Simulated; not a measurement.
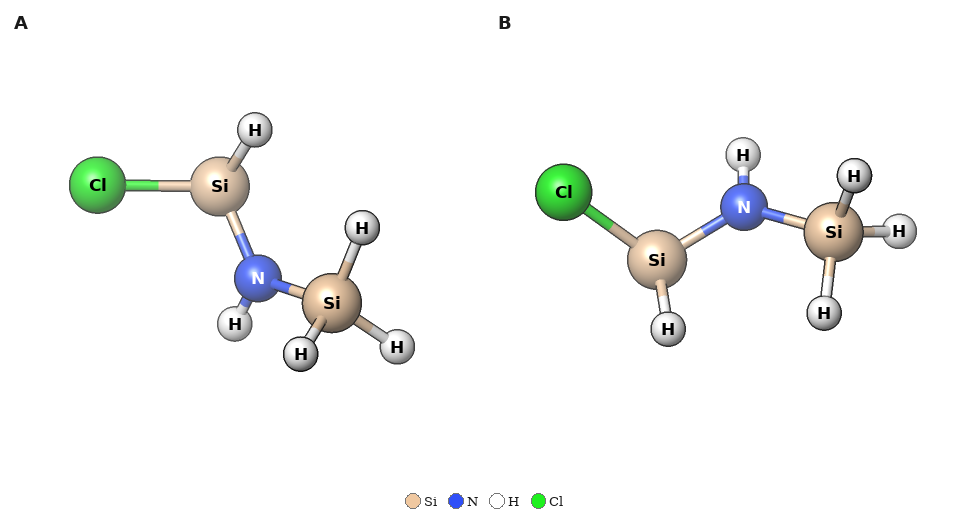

Depth is shown by fading: the farther an atom, the more it takes the colour of the background. State: neutral, doublet. Computed geometry: PBE0-D4/def2-TZVP optimisation.

Question: Can A be turned into B by a rotation alone?

Answer: No. They are mirror images that no rotation superimposes: the geometry of ClH5NSi2 is chiral (C1). Their energies are equal.

Cost: the PBE0-D4/def2-TZVP relaxation behind this (9 atoms in its input) took 79 s (wall time) on one NVIDIA H100 GPU, with 4 threads of AMD EPYC 7R13. The host and GPU were shared, and the program was a development build.
